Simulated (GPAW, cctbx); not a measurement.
# How the cutoff changes the density of HfO₂

HfO₂, monoclinic, space group P2₁/c (No. 14); a = 5.163 Å, b = 5.219 Å, c = 5.343 Å and β = 99.6°. Three structure factors of the conventional cell, by PBE in GPAW, with cutoffs from 300 eV to 750 eV on a 4 × 4 × 4 mesh. The cell and the atoms were relaxed with PBE first.

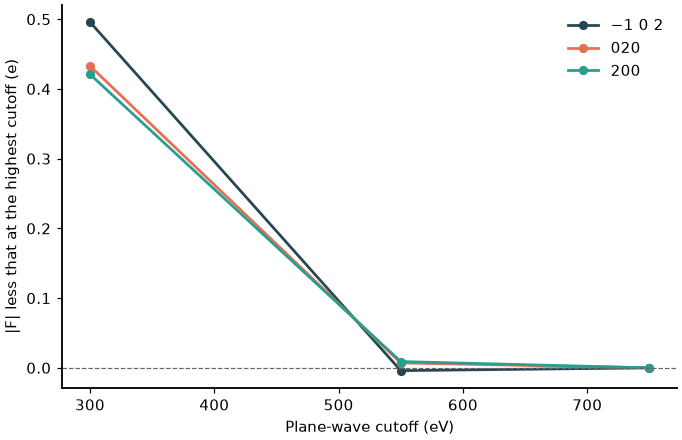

At 300 eV the worst of the three is off by 0.496 e from the last run. From 550 eV on, all three stay within 0.01 e of it. Bonding changes these structure factors by 2.55, 2.48 and 2.29 e.

Unless a measurement is named, the values are calculated.

What the underlying runs cost (HfO2), on shared hosts:

| program | run | level | atoms | k-mesh | cutoff | hardware | runs | wall time |
| --- | --- | --- | --- | --- | --- | --- | --- | --- |
| GPAW | SCF and density | PBE | 12 | 4×4×4 | 550 eV | 8 MPI ranks of Arm Neoverse N1 | 1 | 72 s |
| cctbx | structure factors | – | – | – | – | 1 thread of Arm Neoverse N1 | 2 | 0.49 to 0.6 s each |
| GPAW | SCF and density | PBE | 12 | 4×4×4 | 300 eV | 8 MPI ranks of Arm Neoverse N1 | 1 | 40 s |
| GPAW | SCF and density | PBE | 12 | 4×4×4 | 750 eV | 8 MPI ranks of Arm Neoverse N1 | 1 | 2.2 min |

Each time is that of one step. Some steps read the files of earlier runs, which need not all be listed here.
